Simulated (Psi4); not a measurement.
# PH2 (SMILES [PH2]) at UCC3/cc-pVTZ

Aim: the energy change on altering one bond length of PH2 at UCC3/cc-pVTZ, from 2 runs. 

Program for the calculation: Psi4 1.11.

1 further run of the same task is left out (set aside as unsound or not needed).

### Step 1. The molecule

The species is PH2 (3 atoms), meant as a doublet with charge 0. SMILES: `[PH2]`. Geometry: relaxed at PBE0-D4/def2-TZVP.

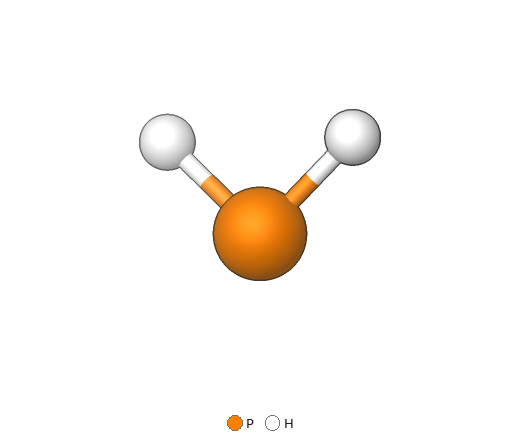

Viewed from a chosen angle; phosphorus orange, hydrogen white.

### Step 2. The energy at UCC3/cc-pVTZ

File job.inp:

```
memory 2.2 GB

molecule {
  0 2
  P
  H 1 R2
  H 1 R3 2 A3

  R2 = 1.423928
  R3 = 1.423924
  A3 = 91.49995
  units angstrom
  symmetry c1
  no_reorient
  no_com
}

set reference uhf
set puream true
set e_convergence 1e-09
set d_convergence 1e-08
set scf_type pk
set num_frozen_docc 5
set maxiter 100

result = energy('cc3/cc-pVTZ')
print_variables()
```

Run with:

```console
$ psi4 job.inp job.out -n 1
```

job.out:

```text
Psi4 1.11 release

   => Loading Basis Set <=

    Name: CC-PVTZ
    Role: ORBITAL
    Keyword: BASIS

         ---------------------------------------------------------
                                   SCF
                              UHF Reference
                        1 Threads,   2098 MiB Core
         ---------------------------------------------------------

  ==> Geometry <==

    Molecular point group: c1
    Full point group: Cs

    Geometry (in Angstrom), charge = 0, multiplicity = 2:

       Center              X                  Y                   Z               Mass
    ------------   -----------------  -----------------  -----------------  -----------------
         P            0.043485907535     0.042362254794     0.000000000000    30.973761998420
         H            0.043485907535    -1.381565745206     0.000000000000     1.007825032230
         H           -1.379950181800     0.079634997554     0.000000000000     1.007825032230

  Running in c1 symmetry.

  Rotational constants: A =      9.02270  B =      8.03923  C =      4.25131 [cm^-1]
  Rotational constants: A = 270493.85113  B = 241010.14984  C = 127451.13131 [MHz]
  Nuclear repulsion =   11.408386295415529

  Charge       = 0
  Multiplicity = 2
  Electrons    = 17
  Nalpha       = 9
  Nbeta        = 8

  ==> Algorithm <==

  SCF Algorithm Type is PK.
  DIIS enabled.
  MOM disabled.
  Fractional occupation disabled.
  Guess Type is SAD.
  Energy threshold   = 1.00e-09
  Density threshold  = 1.00e-08
  Integral threshold = 1.00e-12

  ==> Primary Basis <==

  Basis Set: CC-PVTZ
    Blend: CC-PVTZ
    Number of shells: 24
    Number of basis functions: 62
    Number of Cartesian functions: 69
    Spherical Harmonics?: true
    Max angular momentum: 3

  ==> Integral Setup <==

  Using in-core PK algorithm.
   Calculation information:
      Number of atoms:                   3
      Number of AO shells:              24
      Number of primitives:             76
      Number of atomic orbitals:        69
      Number of basis functions:        62

      Integral cutoff                 1.00e-12
      Number of threads:                 1

  Performing in-core PK
  Using 3816162 doubles for integral storage.
  We computed 45150 shell quartets total.
  Whereas there are 45150 unique shell quartets.

  ==> DiskJK: Disk-Based J/K Matrices <==

    J tasked:                  Yes
    K tasked:                  Yes
    wK tasked:                  No
    Memory [MiB]:             1573
    Schwarz Cutoff:          1E-12

  Minimum eigenvalue in the overlap matrix is 3.5382699559E-03.
  Reciprocal condition number of the overlap matrix is 7.7098245430E-04.
    Using symmetric orthogonalization.

  ==> Pre-Iterations <==

  SCF Guess: Superposition of Atomic Densities via on-the-fly atomic UHF (no occupation information).

   -------------------------
    Irrep   Nso     Nmo
   -------------------------
     A         62      62
   -------------------------
    Total      62      62
   -------------------------

  ==> Iterations <==

                        Total Energy        Delta E     RMS |[F,P]|

   @UHF iter SAD:  -341.38561597549233   -3.41386e+02   0.00000e+00
   @UHF iter   1:  -341.86361274310377   -4.77997e-01   2.55411e-03 DIIS/ADIIS
   @UHF iter   2:  -341.88347302396579   -1.98603e-02   8.19648e-04 DIIS/ADIIS
   @UHF iter   3:  -341.88604010478866   -2.56708e-03   3.27684e-04 DIIS/ADIIS
   @UHF iter   4:  -341.88678756607180   -7.47461e-04   8.34314e-05 DIIS
   @UHF iter   5:  -341.88684165262879   -5.40866e-05   2.39622e-05 DIIS
   @UHF iter   6:  -341.88684622632894   -4.57370e-06   8.07634e-06 DIIS
   @UHF iter   7:  -341.88684678861227   -5.62283e-07   2.04971e-06 DIIS
   @UHF iter   8:  -341.88684682165592   -3.30436e-08   4.43853e-07 DIIS
   @UHF iter   9:  -341.88684682321883   -1.56291e-09   1.01882e-07 DIIS
   @UHF iter  10:  -341.88684682330324   -8.44125e-11   1.84056e-08 DIIS
   @UHF iter  11:  -341.88684682330529   -2.04636e-12   4.51420e-09 DIIS
  Energy and wave function converged.

  ==> Post-Iterations <==

   @Spin Contamination Metric:   1.873852765E-02
   @S^2 Expected:                7.500000000E-01
   @S^2 Observed:                7.687385276E-01
   @S   Expected:                5.000000000E-01
   @S   Observed:                5.000000000E-01

    Orbital Energies [Eh]
    ---------------------

    Alpha Occupied:

       1A    -79.957863     2A     -7.500957     3A     -5.405450
       4A     -5.391335     5A     -5.389826     6A     -0.854739
       7A     -0.521326     8A     -0.429746     9A     -0.376444

    Alpha Virtual:

      10A      0.143024    11A      0.149330    12A      0.299240
      13A      0.310016    14A      0.391108    15A      0.405373
      16A      0.411565    17A      0.413101    18A      0.420321
[... 14 lines of this table left out ...]
      61A      5.024808    62A      5.603770

    Beta Occupied:

       1A    -79.950721     2A     -7.492477     3A     -5.386550
       4A     -5.386540     5A     -5.372277     6A     -0.785845
       7A     -0.515761     8A     -0.407617

    Beta Virtual:

       9A      0.040730    10A      0.154658    11A      0.155390
      12A      0.301187    13A      0.356266    14A      0.419615
      15A      0.443318    16A      0.466039    17A      0.470876
[... 14 lines of this table left out ...]
      60A      4.478494    61A      5.025048    62A      5.609670

    Final Occupation by Irrep:
              A
    DOCC [     8 ]
    SOCC [     1 ]
    NA   [     9 ]
    NB   [     8 ]

  @UHF Final Energy:  -341.88684682330529

   => Energetics <=

    Nuclear Repulsion Energy =             11.4083862954155286
    One-Electron Energy =                -495.4649926736025805
    Two-Electron Energy =                 142.1697595548817503
    Total Energy =                       -341.8868468233052909
[... 23 lines left out ...]
 Dipole X            :          1.1121799           -1.2929046           -0.1807247
 Dipole Y            :          1.0834448           -1.2594967           -0.1760519
 Dipole Z            :          0.0000000            0.0000000            0.0000000
[... 20 lines left out ...]
 OEINTS: Overlap, kinetic, potential, dipole, and quadrupole integrals
[... 85 lines left out ...]
	Frozen core energy     =   -341.79320176351200
[... 25 lines left out ...]
	Nuclear Rep. energy          =     11.40838629541553
	SCF energy                   =   -341.88684682330529
	One-electron energy          =    -19.11258515243490
	Two-electron (AA) energy     =      1.93300658409875
	Two-electron (BB) energy     =      0.91980994394411
	Two-electron (AB) energy     =      4.75773726918205
	Two-electron energy          =      7.61055379722491
	Reference energy             =   -341.88684682330648

	total time  =          8 seconds =       0.13 minutes
            **************************
            *                        *
            *        CCENERGY        *
            *                        *
            **************************

    Nuclear Rep. energy (wfn)     =   11.408386295415529
    SCF energy          (wfn)     = -341.886846823305291
    Reference energy    (file100) = -341.886846823306485

    Input parameters:
    -----------------
    Wave function   =     CC3
    Reference wfn   =     UHF
    Brueckner       =     No
    Memory (Mbytes) =     2200.0
    Maxiter         =    100
    R_Convergence   =     1.0e-07
    E_Convergence   =     1.0e-09
    Restart         =     Yes
    DIIS            =     Yes
    AO Basis        =     NONE
    ABCD            =     NEW
    Cache Level     =     2
    Cache Type      =     LRU
    Print Level     =     1
    Num. of threads =     1
    # Amps to Print =     10
    Print MP2 Amps? =     No
    Analyze T2 Amps =     No
    Print Pair Ener =     No
    Local CC        =     No
    T3 Ws incore    =     No
    SCS-MP2         =     False
    SCSN-MP2        =     False
    SCS-CCSD        =     False

MP2 correlation energy -0.1373545060458727
                Solving CC Amplitude Equations
                ------------------------------
  Iter             Energy              RMS        T1Diag      D1Diag    New D1Diag    D2Diag
  ----     ---------------------    ---------   ----------  ----------  ----------   --------
     0        -0.137354506045873    0.000e+00    0.000000    0.000000    0.000000    0.000000
     1        -0.160567921994162    6.041e-02    0.010263    0.000000    0.000000    0.000000
     2        -0.169255373386896    2.340e-02    0.017563    0.000000    0.000000    0.000000
[... 14 lines of this table left out ...]
    17        -0.169783230923675    1.542e-09    0.021155    0.000000    0.000000    0.000000

    Iterations converged.

    Largest TIA Amplitudes:
              2   3        -0.0147966085
              3   6         0.0135228087
              1   1         0.0133754652
              2   7        -0.0129521246
              2  11         0.0112334536
              2   0        -0.0085780559
              2   8        -0.0084378336
              0   3        -0.0080978411
              1   9        -0.0066519037
              1  12         0.0056685833

    Largest Tia Amplitudes:
              1   1         0.0183877331
              2   5        -0.0161291678
              0   2         0.0151836257
              2   2         0.0134876139
              0   4         0.0124143679
              0   6         0.0116022476
              2   4         0.0114406472
              2   6         0.0108763733
              0  11        -0.0085966489
              1  10        -0.0084910377

    Largest TIJAB Amplitudes:
      3   2   8   6         0.0311644976
      3   1   5   3        -0.0309084520
      2   1   8   1         0.0265485056
      3   2   6   3        -0.0256878762
      3   2   5   1         0.0249958797
      3   1   6   1         0.0205638276
      3   1   7   5         0.0191273273
      3   2   6   0        -0.0171376738
      2   1   7   1        -0.0169789457
      2   1   9   8         0.0167062702

    Largest Tijab Amplitudes:
      2   1   5   1        -0.0252530097
      2   0   9   0         0.0151143244
      2   1   4   1        -0.0147634106
      2   1   9   8        -0.0141058756
      2   1   5   3        -0.0140931209
      1   0   8   0         0.0123120085
      2   1   6   1         0.0119289016
      2   1  10   5        -0.0118854474
      2   1  10   4        -0.0098921292
      2   1  10   6         0.0096285754

    Largest TIjAb Amplitudes:
      2   2   1   1        -0.0600555345
      2   2   8   6        -0.0437870099
      1   1   1   1        -0.0417289617
      3   0   3   0        -0.0413188424
      2   2   6   9        -0.0405921494
      3   2   5   1         0.0384461843
      2   2   6   0         0.0342966327
      2   2   1  10         0.0326228782
      2   2   9   1         0.0324177987
      3   2   3   0        -0.0304943438

    SCF energy       (wfn)                    = -341.886846823305291
    Reference energy (file100)                = -341.886846823306485

    Opposite-spin MP2 correlation energy      =   -0.113462522896667
    Same-spin MP2 correlation energy          =   -0.023891983149206
    Singles MP2 correlation energy            =   -0.000000000000000
    MP2 correlation energy                    =   -0.137354506045873
      * MP2 total energy                      = -342.024201329352366
    CC3 correlation energy                    =   -0.169783230923675
      * CC3 total energy                      = -342.056630054230141

  Variable Map:
  ----------------------------------------------------------------------------
  "CC D1 DIAGNOSTIC"                     =>       0.000000000000
  "CC D2 DIAGNOSTIC"                     =>       0.000000000000
  "CC NEW D1 DIAGNOSTIC"                 =>       0.000000000000
  "CC T1 DIAGNOSTIC"                     =>       0.021154561778
  "CC3 CORRELATION ENERGY"               =>      -0.169783230924
  "CC3 TOTAL ENERGY"                     =>    -342.056630054230
  "CURRENT CORRELATION ENERGY"           =>      -0.169783230924
  "CURRENT ENERGY"                       =>    -342.056630054230
  "CURRENT REFERENCE ENERGY"             =>    -341.886846823305
  "DD SOLVATION ENERGY"                  =>       0.000000000000
  "HF KINETIC ENERGY"                    =>     341.863492360026
  "HF POTENTIAL ENERGY"                  =>    -683.750339183331
  "HF TOTAL ENERGY"                      =>    -341.886846823305
  "HF VIRIAL RATIO"                      =>       2.000068315172
  "MP2 CORRELATION ENERGY"               =>      -0.137354506046
  "MP2 DOUBLES ENERGY"                   =>      -0.137354506046
  "MP2 OPPOSITE-SPIN CORRELATION ENERGY" =>      -0.113462522897
  "MP2 SAME-SPIN CORRELATION ENERGY"     =>      -0.023891983149
  "MP2 SINGLES ENERGY"                   =>      -0.000000000000
  "MP2 TOTAL ENERGY"                     =>    -342.024201329352
  "NUCLEAR REPULSION ENERGY"             =>      11.408386295416
  "ONE-ELECTRON ENERGY"                  =>    -495.464992673603
  "PCM POLARIZATION ENERGY"              =>       0.000000000000
  "PE ENERGY"                            =>       0.000000000000
  "SCF ITERATION ENERGY"                 =>    -341.886846823305
  "SCF ITERATIONS"                       =>      11.000000000000
  "SCF TOTAL ENERGY"                     =>    -341.886846823305
  "TWO-ELECTRON ENERGY"                  =>     142.169759554882

  Array Variable Map:
  ----------------------------------------------------------------------------
  "CURRENT DIPOLE"                       =>      -0.180724707683 ... 0.000000000000 1 by 3
  "SCF DIPOLE"                           =>      -0.180724707683 ... 0.000000000000 1 by 3
  "SCF TOTAL ENERGIES"                   =>    -341.385615975492 ... -341.886846823305 1 by 12

    Psi4 run time: 0:02:47.10
```

Wall time 2.8 min (1 thread of Intel Xeon at 2.50GHz (Skylake/Cascade Lake), shared host); peak memory 0.41 GiB.

(Part 1 of 2 ends here.)
